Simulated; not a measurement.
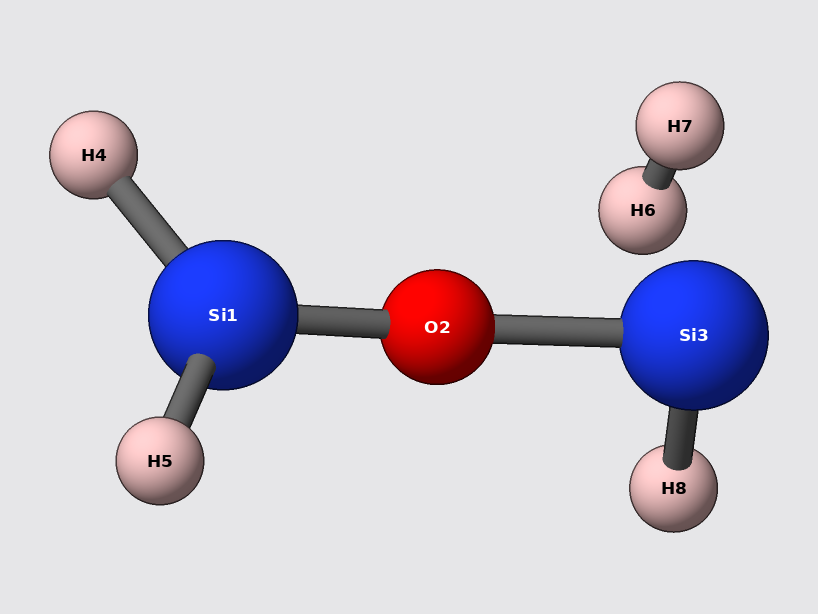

The questions are on Mulliken charges. Charge +1, singlet. Computed geometry: PBE0-D4/def2-TZVP optimisation. No frequency run is at hand to confirm it as a minimum. Properties computed with RKS PBE0-D4/def2-TZVP.

Q: Which atom carries the highest charge (most positive or least negative)?

A: Si1 (0.56 e).

Q: And the lowest?

A: O2 (−0.28 e).

List the Mulliken charges.

```
atom  value (e)
 Si1       0.56
  O2      −0.28
 Si3       0.20
  H4       0.12
  H5       0.12
  H6       0.12
  H7       0.11
  H8       0.05
```

Mulliken values depend strongly on the basis set and can even reverse the polarity of a bond.

Timing: the PBE0-D4/def2-TZVP run behind this (8 atoms in its input) took 20 s (wall time) on 2 threads of Arm Neoverse V1. The host was shared, and the program was a development build.
